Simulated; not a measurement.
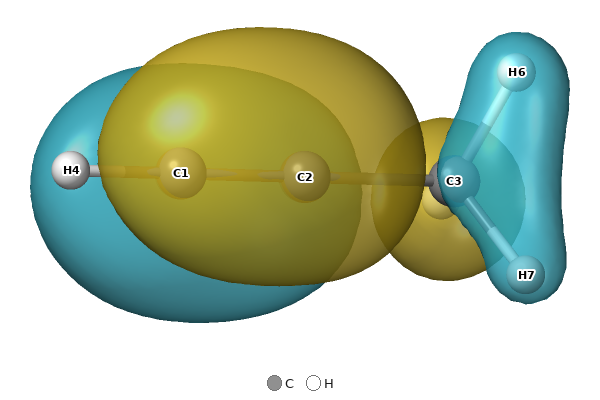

C3H4. The HOMO at ±0.1 Å⁻³ᐟ² (yellow and cyan are the two phases), seen at a tilt.

Level of theory: RKS PBE0-D4/def2-TZVP.

Input

```
crystal:
  periodic: [false, false, false]
  atoms:
    - { symbol: C, position_ang: [-1.3233, -0.7081, -0.7827] }
    - { symbol: C, position_ang: [-0.4167, -0.2043, -0.2394] }
    - { symbol: C, position_ang: [0.7227, 0.3629, 0.4253] }
    - { symbol: H, position_ang: [-2.1486, -1.0624, -1.2917] }
    - { symbol: H, position_ang: [-0.49131, 0.88274, -0.2097] }
    - { symbol: H, position_ang: [0.4624, 0.8839, 1.3622] }
    - { symbol: H, position_ang: [1.4994, -0.4222, 0.6991] }
basis:
  gaussian: { orbitals: def2-TZVP }
hamiltonian:
  xc: pbe0
  dispersion: d4
relax:
  f_tol: 0.02
  max_steps: 50
output:
  orbitals: {}
```

Launched as:

```sh
dft run input.yaml --threads 2 --pin off --max-ram 3072MiB --backend cpu --events-out ev --progress --plain --runs-dir out
```

The fields are those of the run's last geometry, not of the input's.

Question: What is the character of this orbital?

Answer: It lies mainly on C1 (about 45 %), C2 (about 40 %) and C3 (about 5 %); π-bonding across C1–C2. It is one of a degenerate set, so its orientation is arbitrary. Its energy is −7.72 eV.

Time and hardware: the PBE0-D4/def2-TZVP relaxation behind this (7 atoms in its input) needed 18 s of wall time on 2 threads of Intel Xeon at 2.8 GHz (Skylake/Cascade Lake), with a peak memory of 0.19 GiB. The host was shared with other jobs. The program was a development build.
